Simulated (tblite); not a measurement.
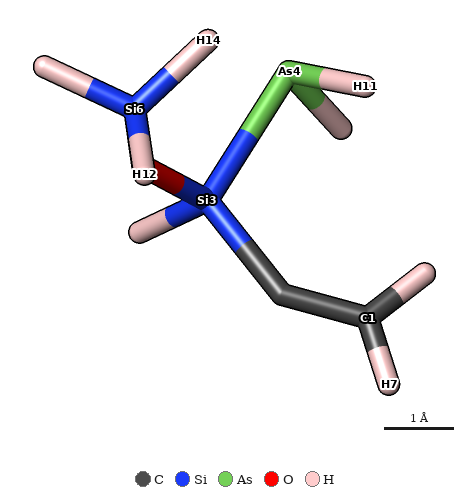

The structure as given in the input (stick view, seen at a tilt; atoms are numbered from 1 in the order of the input). Bond lengths as drawn: As–H 1.50 to 1.51 Å, As–Si 2.36 Å, C–C 1.30 Å, C–H 1.08 to 1.09 Å, C–Si 1.84 Å, H–Si 1.46 to 1.47 Å and O–Si 1.61 to 1.63 Å.

## C₂H₈AsOSi₂: frequency calculation

System: C₂H₈AsOSi₂, multiplicity 2.
Method: GFN2-xTB harmonic vibrations, gas phase (tblite 0.8.0).

It belongs to a series of runs on one base structure; here: H removed from sp2 C.

## The input
```
{"job": {"kind": "ir", "xc": "GFN2-xTB", "basis": "xTB"}, "charge": 0, "multiplicity": 2}
C      0.731132    -2.513626     0.438030
C      0.150228    -1.697883    -0.389313
Si     0.260345     0.012115    -1.049208
As     1.975437     1.281756    -0.045513
O     -1.136422     0.819799    -0.796372
Si    -2.093857     1.599005     0.242480
H      0.398692    -3.536660     0.564248
H      1.584417    -2.249401     1.067309
H      0.357147     0.005694    -2.514053
H      3.003890     0.236679    -0.387846
H      1.785277     0.612886     1.288510
H     -3.093580     0.642008     0.708413
H     -2.651801     2.697074    -0.541948
H     -1.271583     2.090082     1.358251
```

The first line tells a small driver script what to run in tblite; the rest is the geometry in Å.

Hardware: 1 CPU thread, shared host.

Run as:
```bash
OMP_NUM_THREADS=1 python <driver script> task.json out
```

## Log
```
mode    cm-1     km/mol
  1      28.7      0.92
  2      35.8      0.35
  3      57.7      0.40
  4      71.9      0.23
  5      82.5      0.69
  6     103.2      3.95
  7     176.4      3.04
  8     202.0     16.70
  9     256.9     15.97
 10     324.5      4.00
 11     400.3     22.51
 12     554.6     86.80
 13     560.6      9.24
 14     603.3     63.73
 15     616.4     23.42
 16     633.1     36.29
 17     646.3     35.61
 18     682.4     99.96
 19     742.7    202.02
 20     763.1    234.49
 21     787.0    209.35
 22     823.6    355.30
 23     883.6     30.69
 24     920.8     14.63
 25    1018.0    138.41
 26    1067.6    636.79
 27    1364.4     14.37
 28    1732.6     82.47
 29    1896.8    862.20
 30    1901.6    429.37
 31    2177.6     95.30
 32    2183.1    554.93
 33    2275.4    358.84
 34    2281.3    172.46
 35    2858.9     23.35
 36    3013.7     14.69
```

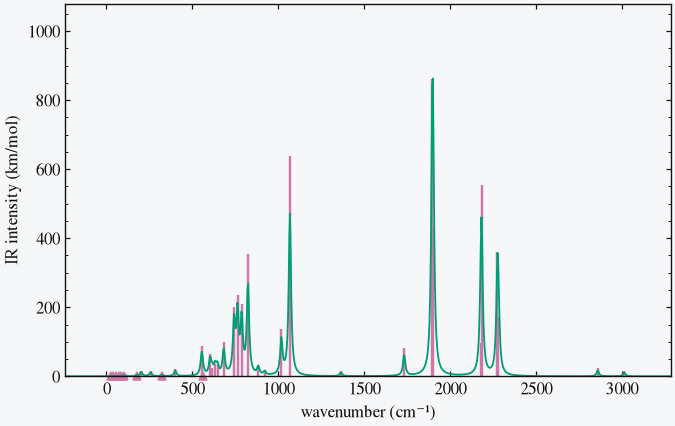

Harmonic infrared spectrum, unscaled: sticks (degenerate modes added up, dark ones marked on the axis) with a Lorentzian envelope of 16 cm⁻¹ full width, scaled to the tallest stick. 36 modes from 29 to 3014 cm⁻¹, none imaginary. The strongest line is at 1897 cm⁻¹ (862 km/mol).

## Summary

```tsv
quantity	value
outcome	converged
total energy	−496.4606 eV
zero-point energy	49.6470 kcal/mol
wall time	0.64 s
peak memory	0.18 GiB
```

Hardware used: one thread of AMD EPYC 7B13. The machine was shared with other jobs.
